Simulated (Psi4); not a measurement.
AlPNH$_{4}$OF: single-point calculation (part 1 of 2)

- system: AlPNH$_{4}$OF
- method: HF/def2-SVP, UHF (Psi4 1.11)

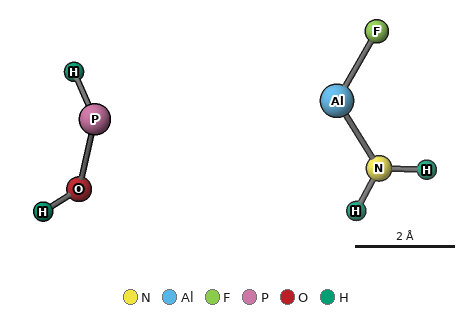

The input geometry (ball-and-stick view, seen at a tilt). Sticks mark near contacts.

### The input (input.dat)
```
memory 1600 MB

molecule geom {
  0 1
  N
  Al 1 1.754581
  F 2 1.65219 1 119.83716
  P 2 5.1348 3 118.99549 1 176.09338
  O 4 1.677372 2 96.23814 3 167.91946
  H 1 1.007237 2 122.54014 3 -177.20331
  H 1 1.00644 6 111.05006 2 -176.70671
  H 4 1.429765 5 100.31792 2 93.98413
  H 5 0.960183 4 109.03439 8 -111.25375
  units angstrom
  symmetry c1
}

set globals {
  basis def2-SVP
  reference uhf
  guess_mix true
}

set reference uhf
set stability_analysis follow
set max_attempts 5
energy('scf')
set stability_analysis none
set guess read
set guess_mix false

e_tot, wfn = energy('scf', return_wfn=True)
```

Run on 1 thread of AMD EPYC 7571, 32 GiB of memory available, shared host.

Launched with:
```bash
psi4 input.dat output.dat -n 1
```

### What the program printed
```
Psi4 1.11 release

   => Loading Basis Set <=

    Name: DEF2-SVP
    Role: ORBITAL
    Keyword: BASIS

         ---------------------------------------------------------
                                   SCF
                              UHF Reference
                        1 Threads,   1525 MiB Core
         ---------------------------------------------------------

  ==> Geometry <==

    Molecular point group: c1
    Full point group: C1

    Geometry (in Angstrom), charge = 0, multiplicity = 1:

       Center              X                  Y                   Z               Mass
    ------------   -----------------  -----------------  -----------------  -----------------
         N            0.066274190674    -1.853259292617    -2.611518522588    14.003074004430
         AL           0.066274190674    -1.853259292617    -0.856937522588    26.981538530000
         F            0.066274190674    -3.286439862311    -0.034912431272    18.998403162730
         P           -0.239713333263     2.535188047338     1.791471928315    30.973761998420
         O            0.151435854280     3.547558740589     0.512533024803    15.994914619570
         H            0.107704302787    -1.005154906951    -3.153301570488     1.007825032230
         H            0.080689030636    -2.664069121037    -3.207589917746     1.007825032230
         H            1.051501694874     2.352564206864     2.377680286518     1.007825032230
         H           -0.220576872443     4.417409499821     0.676598808286     1.007825032230

  Running in c1 symmetry.

  Rotational constants: A =      0.15090  B =      0.01833  C =      0.01643 [cm^-1]
  Rotational constants: A =   4523.97750  B =    549.40042  C =    492.53106 [MHz]
  Nuclear repulsion =  215.293357645879695

  Charge       = 0
  Multiplicity = 1
  Electrons    = 56
  Nalpha       = 28
  Nbeta        = 28

  ==> Algorithm <==

  SCF Algorithm Type is DF.
  DIIS enabled.
  MOM disabled.
  Fractional occupation disabled.
  Guess Type is SAD.
  Energy threshold   = 1.00e-06
  Density threshold  = 1.00e-06
  Integral threshold = 1.00e-12

  ==> Primary Basis <==

  Basis Set: DEF2-SVP
    Blend: DEF2-SVP
    Number of shells: 46
    Number of basis functions: 98
    Number of Cartesian functions: 103
    Spherical Harmonics?: true
    Max angular momentum: 2

   => Loading Basis Set <=

    Name: (DEF2-SVP AUX)
    Role: JKFIT
    Keyword: DF_BASIS_SCF

  ==> Integral Setup <==

  DFHelper Memory: AOs need 0.034 GiB; user supplied 1.118 GiB.
  SCF_SUBTYPE=INCORE selected. In-core MEM_DF algorithm will be used.
  Using in-core AOs.

  ==> MemDFJK: Density-Fitted J/K Matrices <==

    J tasked:                   Yes
    K tasked:                   Yes
    wK tasked:                   No
    Memory [MiB]:              1144
    Algorithm:                 Core
    Schwarz Cutoff:           1E-12
    Mask sparsity (%):      25.8850
    Fitting Condition:        1E-10

   => Auxiliary Basis Set <=

  Basis Set: (DEF2-SVP AUX)
    Blend: DEF2-UNIVERSAL-JKFIT
    Number of shells: 175
    Number of basis functions: 559
    Number of Cartesian functions: 669
    Spherical Harmonics?: true
    Max angular momentum: 4

  Minimum eigenvalue in the overlap matrix is 2.5493897446E-02.
  Reciprocal condition number of the overlap matrix is 5.5198920700E-03.
    Using symmetric orthogonalization.

  ==> Pre-Iterations <==

  SCF Guess: Superposition of Atomic Densities via on-the-fly atomic UHF (no occupation information).

   -------------------------
    Irrep   Nso     Nmo
   -------------------------
     A         98      98
   -------------------------
    Total      98      98
   -------------------------

  ==> Iterations <==

                           Total Energy        Delta E     RMS |[F,P]|

   @DF-UHF iter SAD:  -811.67255712805309   -8.11673e+02   0.00000e+00
  Mixing beta HOMO/LUMO orbitals (28,29)
   @DF-UHF iter   1:  -813.00344917543157   -1.33089e+00   6.98449e-03 ADIIS/DIIS
   @DF-UHF iter   2:  -813.03202016513114   -2.85710e-02   6.35618e-03 ADIIS/DIIS
   @DF-UHF iter   3:  -813.08775465593567   -5.57345e-02   5.16742e-03 ADIIS/DIIS
   @DF-UHF iter   4:  -813.32005538428973   -2.32301e-01   1.60870e-03 ADIIS/DIIS
   @DF-UHF iter   5:  -813.37579566441912   -5.57403e-02   1.01985e-03 ADIIS/DIIS
   @DF-UHF iter   6:  -813.40572326144240   -2.99276e-02   5.91138e-04 ADIIS/DIIS
   @DF-UHF iter   7:  -813.41614985745900   -1.04266e-02   2.72234e-04 ADIIS/DIIS
   @DF-UHF iter   8:  -813.41889478495762   -2.74493e-03   1.55255e-04 ADIIS/DIIS
   @DF-UHF iter   9:  -813.41993144008268   -1.03666e-03   8.87185e-05 DIIS
   @DF-UHF iter  10:  -813.42033390475422   -4.02465e-04   4.78893e-05 DIIS
   @DF-UHF iter  11:  -813.42039972043210   -6.58157e-05   1.77526e-05 DIIS
   @DF-UHF iter  12:  -813.42041694661395   -1.72262e-05   6.25078e-06 DIIS
   @DF-UHF iter  13:  -813.42041783700142   -8.90387e-07   2.61236e-06 DIIS
   @DF-UHF iter  14:  -813.42041795340856   -1.16407e-07   1.14956e-06 DIIS
   @DF-UHF iter  15:  -813.42041797981278   -2.64042e-08   4.65608e-07 DIIS
  Energy and wave function converged.

    Wavefunction stable under totally symmetric rotations.
    Lowest totally symmetric eigenvalue: 0.107772
    Lowest UHF->UHF stability eigenvalues:
       A 0.107772

    Stability analysis over.

  ==> Post-Iterations <==

   @Spin Contamination Metric:   1.012894808E+00
   @S^2 Expected:                0.000000000E+00
   @S^2 Observed:                1.012894808E+00
   @S   Expected:                0.000000000E+00
   @S   Observed:                0.000000000E+00

    Orbital Energies [Eh]
    ---------------------

    Alpha Occupied:

       1A    -79.962728     2A    -58.462399     3A    -26.222707
       4A    -20.570611     5A    -15.526672     6A     -7.528812
       7A     -5.437520     8A     -5.424552     9A     -5.421907
      10A     -4.893022    11A     -3.214083    12A     -3.213976
      13A     -3.207947    14A     -1.486365    15A     -1.345300
      16A     -1.091889    17A     -0.842415    18A     -0.673370
      19A     -0.651644    20A     -0.639326    21A     -0.602255
      22A     -0.599879    23A     -0.588112    24A     -0.558786
      25A     -0.550373    26A     -0.409123    27A     -0.406419
      28A     -0.358394

    Alpha Virtual:

      29A      0.039645    30A      0.128549    31A      0.143444
      32A      0.170903    33A      0.189502    34A      0.192375
      35A      0.240014    36A      0.261280    37A      0.264814
      38A      0.313078    39A      0.434146    40A      0.490758
      41A      0.525486    42A      0.552302    43A      0.602086
      44A      0.656064    45A      0.670514    46A      0.677822
      47A      0.707191    48A      0.710169    49A      0.744556
      50A      0.754623    51A      0.773119    52A      0.826220
      53A      0.857696    54A      0.883940    55A      0.893220
      56A      0.967326    57A      0.986585    58A      1.050683
      59A      1.065984    60A      1.100337    61A      1.161247
      62A      1.238059    63A      1.272503    64A      1.276914
      65A      1.297785    66A      1.379376    67A      1.546472
      68A      1.547268    69A      1.604313    70A      1.606899
      71A      1.648862    72A      1.696653    73A      1.811805
      74A      1.825401    75A      1.907371    76A      1.909866
      77A      2.030467    78A      2.072990    79A      2.206267
      80A      2.409496    81A      2.480248    82A      2.549071
      83A      2.550898    84A      2.833063    85A      2.948435
      86A      3.057024    87A      3.134099    88A      3.273929
      89A      3.323758    90A      3.437206    91A      3.492406
      92A      3.508012    93A      3.513400    94A      3.579089
      95A      3.613002    96A      3.696242    97A      3.898972
      98A      4.083572

    Beta Occupied:

       1A    -79.955666     2A    -58.467863     3A    -26.225320
       4A    -20.567936     5A    -15.529562     6A     -7.520401
       7A     -5.420773     8A     -5.418612     9A     -5.405185
      10A     -4.903543    11A     -3.221934    12A     -3.218497
      13A     -3.217532    14A     -1.493862    15A     -1.335995
      16A     -1.097723    17A     -0.790853    18A     -0.664121
      19A     -0.645693    20A     -0.643704    21A     -0.610231
      22A     -0.603031    23A     -0.580768    24A     -0.576938
      25A     -0.528099    26A     -0.404241    27A     -0.388778
      28A     -0.316090

    Beta Virtual:

      29A      0.062107    30A      0.085341    31A      0.151678
      32A      0.154531    33A      0.162308    34A      0.208204
      35A      0.248012    36A      0.253386    37A      0.258063
      38A      0.273015    39A      0.453963    40A      0.464653
      41A      0.539761    42A      0.550450    43A      0.556556
      44A      0.611268    45A      0.631597    46A      0.693056
      47A      0.721953    48A      0.762945    49A      0.777885
      50A      0.782183    51A      0.824017    52A      0.832457
      53A      0.867347    54A      0.869201    55A      0.920313
      56A      0.963982    57A      1.033456    58A      1.036330
      59A      1.065679    60A      1.098676    61A      1.166787
      62A      1.228870    63A      1.259218    64A      1.280902
      65A      1.307502    66A      1.384750    67A      1.547320
      68A      1.550669    69A      1.601157    70A      1.605272
      71A      1.642694    72A      1.699323    73A      1.819436
      74A      1.824993    75A      1.907879    76A      1.910938
      77A      2.027683    78A      2.068606    79A      2.204641
      80A      2.412289    81A      2.476757    82A      2.550134
      83A      2.552630    84A      2.829879    85A      2.947507
      86A      3.061320    87A      3.129088    88A      3.280082
      89A      3.327405    90A      3.441008    91A      3.490948
      92A      3.506671    93A      3.512072    94A      3.575782
      95A      3.607675    96A      3.693086    97A      3.893697
      98A      4.087587

    Final Occupation by Irrep:
              A
    DOCC [    28 ]
    SOCC [     0 ]
    NA   [    28 ]
    NB   [    28 ]

  @DF-UHF Final Energy:  -813.42041797981278

   => Energetics <=

    Nuclear Repulsion Energy =            215.2933576458796949
    One-Electron Energy =               -1557.7839652628506428
    Two-Electron Energy =                 529.0701896371581370
    Total Energy =                       -813.4204179798127825

  UHF NO Occupations:
  HONO-2 :   26  A 1.9993758
  HONO-1 :   27  A 1.9924735
  HONO-0 :   28  A 1.0746644
  LUNO+0 :   29  A 0.9253356
  LUNO+1 :   30  A 0.0075265
  LUNO+2 :   31  A 0.0006242
  LUNO+3 :   32  A 0.0003973

Computation Completed

Properties will be evaluated at   0.000000,   0.000000,   0.000000 [a0]

Properties computed using the SCF density matrix

 Multipole Moments:

 ------------------------------------------------------------------------------------
     Multipole            Electronic (a.u.)      Nuclear  (a.u.)        Total (a.u.)
 ------------------------------------------------------------------------------------
```

Run time: the Psi4 run behind this (9 atoms in its input, one SCF iteration) took 14 s of wall time on one thread of AMD EPYC 7571. The machine was shared with other jobs.
